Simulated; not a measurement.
## GaNH$_{3}$Cl: nudged elastic band

The run: nudged elastic band of GaNH$_{3}$Cl. Method and program: RKS PBE-D4/def2-SVP.

One setting was made poor on purpose. It belongs to a series of runs on one base structure; here: band between the two ends. Figures and captions count atoms from 1; the log counts them from 0 in places.

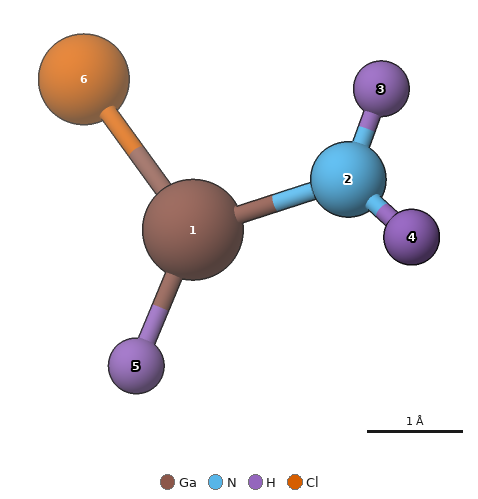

Fig. 1: The input geometry (ball-and-stick view, seen at a tilt; atoms are numbered from 1 in the order of the input). Sticks mark near contacts. Bond lengths as drawn: Cl–Ga 2.17 Å, Ga–H 1.56 Å, Ga–N 1.81 Å and H–N 1.02 Å.

**Summary**

| quantity | value |
| --- | --- |
| outcome | converged |
| highest image above the start | 2.119 eV |
| highest image above the end | 2.451 eV |
| hardware | 1 thread of Arm Neoverse V1, 24 GiB of memory available, shared host |
| wall time | 2.3 min |
| peak memory | 0.14 GiB |

**Notes**

A deliberately poor setting: straight start. Whether the highest image is a saddle point, and of what order, was not checked.

**The input**
```yaml
crystal:
  periodic: [false, false, false]
  atoms:
    - { symbol: Ga, position_ang: [0.655954, 0.04307, 0.025568] }
    - { symbol: "N", position_ang: [0.949239, -0.026047, 1.812595] }
    - { symbol: H, position_ang: [0.19893, -0.120437, 2.499283] }
    - { symbol: H, position_ang: [1.873409, 0.004123, 2.245404] }
    - { symbol: H, position_ang: [1.747545, 0.182322, -1.076789] }
    - { symbol: Cl, position_ang: [-1.441876, -0.08303, -0.518361] }
basis:
  gaussian: { orbitals: def2-SVP }
hamiltonian:
  xc: pbe
  dispersion: d4
neb:
  order_check: false
  images: 7
  f_tol: 0.05
  max_iterations: 60
  initial_path: linear
  final_atoms:
    - { symbol: Ga, position_ang: [0.25857065, -1.15725109, -0.62325188] }
    - { symbol: "N", position_ang: [1.28965807, 0.13503426, 1.15538422] }
    - { symbol: H, position_ang: [0.41486359, 0.57984775, 1.47707821] }
    - { symbol: H, position_ang: [1.70837293, -0.36965414, 1.94834189] }
    - { symbol: H, position_ang: [1.94689746, 0.87924408, 0.88475354] }
    - { symbol: Cl, position_ang: [-1.63516169, -0.06721986, 0.14539402] }
```

Launch command:
```bash
dft run input.yaml --threads 1 --pin off --max-ram 2048MiB --backend cpu --events-out ev --progress --plain --runs-dir out
```

**Log**
```
Engine: dft, aarch64-unknown-linux-gnu
Functional definition: PBE
  parameter kappa = 0.804
  parameter beta = 0.06672455060314922
  exchange = pbe_x(kappa = kappa, mu = beta*pi^2/3)
  correlation = pbe_c(beta = beta)
896 factors; their error is unknown
mean field evaluation 1: about -66405.2234 eV, gradient 7.1e1 eV
mean field evaluation 2: about -66349.0671 eV, gradient 1.4e2 eV
mean field evaluation 4: about -66414.3760 eV, gradient 1.4e1 eV
mean field evaluation 8: about -66414.7332 eV, gradient 1.6e-1 eV
mean field evaluation 16: about -66414.6874 eV, gradient 1.1e-4 eV
mean field -66414.68743187 eV, -2440.6947456292 hartree, gradient 2.2e-5 eV, S^2 0.000000; 0 other end points of the search recorded, 0 dependent functions left out
the calculation of the forces begins
reference -66414.68746702 eV, -2440.6947469210 hartree; 29, 29 occupied and 50, 50 virtual orbitals, 896 factors
896 factors; their error is unknown
mean field evaluation 32: about -66415.0077 eV, gradient 2.3e-4 eV
mean field -66415.00768060 eV, -2440.7065145531 hartree, gradient 2.2e-5 eV, S^2 0.000000; 0 other end points of the search recorded, 0 dependent functions left out
[... from here on the field's lines of each further geometry are left out, up to the last ...]
NEB iter   1: max|band force component| = 4.895e0 eV/Å  barrier→ = 2.9245 eV  barrier← = 3.2560 eV  Δτ_max = 0.2000 Å  (246 SCF iters)
NEB iter   2: max|band force component| = 1.930e0 eV/Å  barrier→ = 2.1475 eV  barrier← = 2.4790 eV  Δτ_max = 0.2000 Å  (224 SCF iters)
NEB iter   3: max|band force component| = 3.227e0 eV/Å  barrier→ = 2.2155 eV  barrier← = 2.5471 eV  Δτ_max = 0.1012 Å  (211 SCF iters)
NEB iter   4: max|band force component| = 6.067e-1 eV/Å  barrier→ = 2.1675 eV  barrier← = 2.4990 eV  Δτ_max = 0.0933 Å  (198 SCF iters)
NEB iter   5: max|band force component| = 3.358e-1 eV/Å  barrier→ = 2.1395 eV  barrier← = 2.4710 eV  CI = image 4  Δτ_max = 0.1800 Å  (194 SCF iters)
NEB iter   6: max|band force component| = 7.221e-1 eV/Å  barrier→ = 2.1436 eV  barrier← = 2.4752 eV  CI = image 4  Δτ_max = 0.0913 Å  (196 SCF iters)
NEB iter   7: max|band force component| = 2.100e-1 eV/Å  barrier→ = 2.1217 eV  barrier← = 2.4532 eV  CI = image 4  Δτ_max = 0.0382 Å  (195 SCF iters)
NEB iter   8: max|band force component| = 1.382e-1 eV/Å  barrier→ = 2.1195 eV  barrier← = 2.4511 eV  CI = image 4  Δτ_max = 0.0281 Å  (197 SCF iters)
the calculation of the forces begins
reference -66414.97114385 eV, -2440.7051718522 hartree; 29, 29 occupied and 50, 50 virtual orbitals, 896 factors
896 factors; their error is unknown
mean field -66412.57214610 eV, -2440.6170103109 hartree, gradient 1.1e-5 eV, S^2 0.000000; 1 other end points of the search recorded, 0 dependent functions left out
the calculation of the forces begins
reference -66412.57217979 eV, -2440.6170115490 hartree; 29, 29 occupied and 50, 50 virtual orbitals, 896 factors
NEB iter   9: max|band force component| = 4.903e-2 eV/Å  barrier→ = 2.1193 eV  barrier← = 2.4508 eV  CI = image 4  Δτ_max = 0.0000 Å  (380 SCF iters)
```

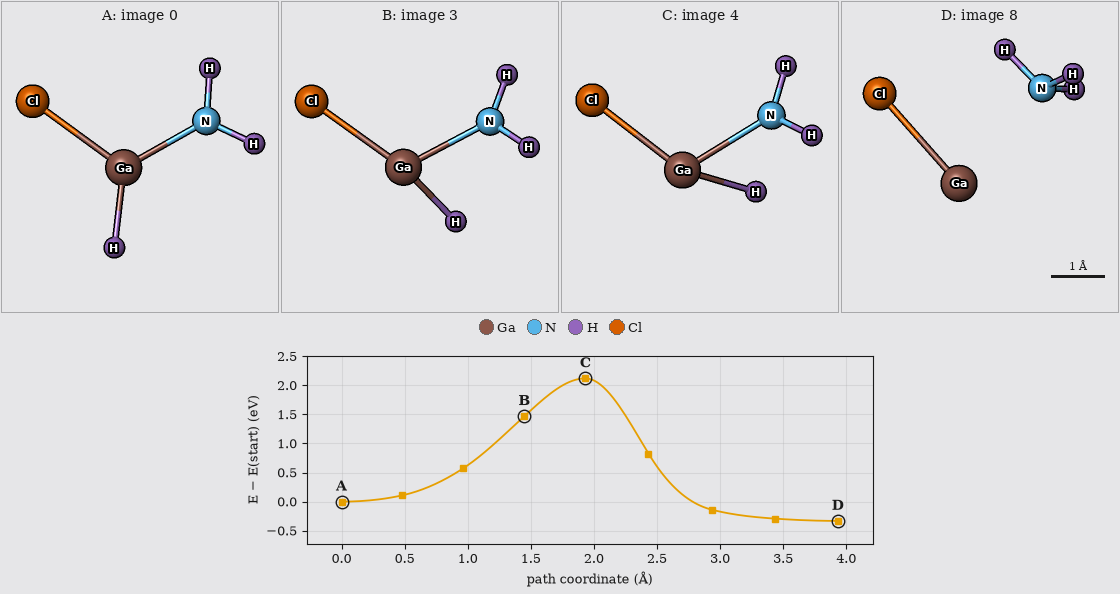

Fig. 2: Images of the last band (counted from 0; ball-and-stick, seen on its broad side) above the energy along the path; the line is a cubic interpolation that uses the forces. The highest image is number 4, 2.119 eV above the start and 2.451 eV above the end (the climbing image); the end lies 0.332 eV below the start. The path is 3.93 Å long. The band converged in 9 iterations.

```
Total energy: -66412.67987527 eV, -2440.6209692849 hartree
Atom 0 at     0.234821    -0.896226     0.069476 Å, force    -0.000320    -0.001017     0.011014 eV/Å
Atom 1 at     1.167862     0.332899     1.329922 Å, force    -0.027181    -0.018334    -0.031384 eV/Å
Atom 2 at     0.895910     1.148784     1.909777 Å, force     0.016090    -0.000563     0.012814 eV/Å
Atom 3 at     2.094853     0.000058     1.636168 Å, force     0.004230     0.013020     0.011913 eV/Å
Atom 4 at     1.532928     0.104327    -0.252640 Å, force     0.000104     0.003776    -0.002099 eV/Å
Atom 5 at    -1.943175    -0.689840     0.294997 Å, force     0.007077     0.003117    -0.002258 eV/Å
Dipole moment:     0.553351     0.184951     0.278121 e Å
this run last wrote the band of iteration 9 to [file]
```

**The last band as extended XYZ (Å, eV, eV/Å)**
```
6
Properties=species:S:1:pos:R:3:forces:R:3 image=0 energy=-66414.79913
Ga    0.6560    0.0431    0.0256   -0.0003  -0.0017  -0.0016
N     0.9492   -0.0260    1.8126    0.0033  -0.0028   0.0116
H     0.1989   -0.1204    2.4993    0.0009  -0.0011  -0.0180
H     1.8734    0.0041    2.2454   -0.0045   0.0047  -0.0085
H     1.7475    0.1823   -1.0768    0.0085  -0.0005   0.0083
Cl   -1.4419   -0.0830   -0.5184   -0.0080   0.0014   0.0082
6
Properties=species:S:1:pos:R:3:forces:R:3 image=1 energy=-66414.69012
Ga    0.5064   -0.0643    0.0307    0.0777   0.1292   0.0950
N     0.9806    0.0589    1.7746    0.0030  -0.0004   0.0541
H     0.4098    0.2747    2.5898   -0.1087  -0.1799   0.0704
H     1.9699   -0.0539    2.0015    0.0240   0.1545   0.1190
H     1.7019    0.1192   -0.9464   -0.0765  -0.1617  -0.3322
Cl   -1.5853   -0.3346   -0.4626    0.0805   0.0584  -0.0064
6
Properties=species:S:1:pos:R:3:forces:R:3 image=2 energy=-66414.22376
Ga    0.3875   -0.3018    0.0369    0.0897   0.5884   0.2859
N     1.0341    0.1678    1.6680   -0.0808  -0.0353   0.2777
H     0.6171    0.6534    2.4557   -0.1925  -0.2809   0.4091
H     2.0185   -0.0701    1.8096    0.0550   0.2889   0.1297
H     1.6727    0.0822   -0.7449   -0.0516  -0.5415  -0.9788
Cl   -1.7466   -0.5314   -0.2376    0.1802  -0.0196  -0.1236
6
Properties=species:S:1:pos:R:3:forces:R:3 image=3 energy=-66413.32953
Ga    0.3082   -0.6002    0.0530    0.1325   0.7898   0.5139
N     1.0980    0.2681    1.5067   -0.2051   0.0050   0.4309
H     0.7774    0.9396    2.2033   -0.2177  -0.2245   0.5794
H     2.0558   -0.0494    1.6984    0.0198   0.2496   0.0103
H     1.6108    0.0766   -0.5109    0.1039  -0.7349  -1.3695
Cl   -1.8670   -0.6346    0.0372    0.1666  -0.0849  -0.1650
6
Properties=species:S:1:pos:R:3:forces:R:3 image=4 energy=-66412.67984
Ga    0.2348   -0.8962    0.0695   -0.0003  -0.0010   0.0110
N     1.1679    0.3329    1.3299   -0.0272  -0.0183  -0.0314
H     0.8959    1.1488    1.9098    0.0161  -0.0006   0.0128
H     2.0949    0.0001    1.6362    0.0042   0.0130   0.0119
H     1.5329    0.1043   -0.2526    0.0001   0.0038  -0.0021
Cl   -1.9432   -0.6898    0.2950    0.0071   0.0031  -0.0023
6
Properties=species:S:1:pos:R:3:forces:R:3 image=5 energy=-66413.97171
Ga    0.1619   -1.1862    0.1258   -0.4808  -1.6206  -0.4960
N     1.2549    0.3751    1.1338    0.5753  -0.1241  -1.0801
H     0.9351    1.2471    1.6261    0.1751  -0.1400  -1.1122
H     2.1325    0.0828    1.5832    0.0739  -0.2320   0.0576
H     1.4833    0.2347    0.0164   -0.0433   1.8661   2.4269
Cl   -1.9845   -0.7536    0.5023   -0.3001   0.2507   0.2039
6
Properties=species:S:1:pos:R:3:forces:R:3 image=6 energy=-66414.93675
Ga    0.1250   -1.5711    0.2772   -0.0920  -0.3881   0.0245
N     1.2724    0.3904    1.0260    0.0292  -0.0571  -0.0696
H     0.8626    1.2629    1.3937   -0.0478  -0.0832  -0.1270
H     2.1474    0.2050    1.5345   -0.0039  -0.0197   0.0292
H     1.5384    0.5215    0.0392    0.1265   0.4231   0.0975
Cl   -1.9626   -0.8087    0.7172   -0.0120   0.1250   0.0455
6
Properties=species:S:1:pos:R:3:forces:R:3 image=7 energy=-66415.09114
Ga    0.2036   -1.7865    0.5322    0.0030  -0.0501   0.0264
N     1.2764    0.3779    0.8688    0.0082  -0.0189  -0.0338
H     0.6195    1.0728    1.2529   -0.0627  -0.0822  -0.0051
H     2.1241    0.3823    1.4529   -0.0119   0.0079   0.0028
H     1.5578    0.7108   -0.0635    0.0256   0.0720  -0.0002
Cl   -1.7982   -0.7574    0.9444    0.0377   0.0713   0.0099
6
Properties=species:S:1:pos:R:3:forces:R:3 image=8 energy=-66415.13067
Ga    0.3576   -1.8712    0.6767   -0.0017   0.0041   0.0005
N     1.2652    0.3803    0.7382   -0.0031  -0.0026  -0.0058
H     0.3833    0.8368    1.0218    0.0005   0.0007   0.0020
H     1.9851    0.5994    1.4400   -0.0007   0.0009   0.0024
H     1.5694    0.7963   -0.1526    0.0024  -0.0010   0.0007
Cl   -1.5775   -0.7416    1.2636    0.0027  -0.0021   0.0002
```
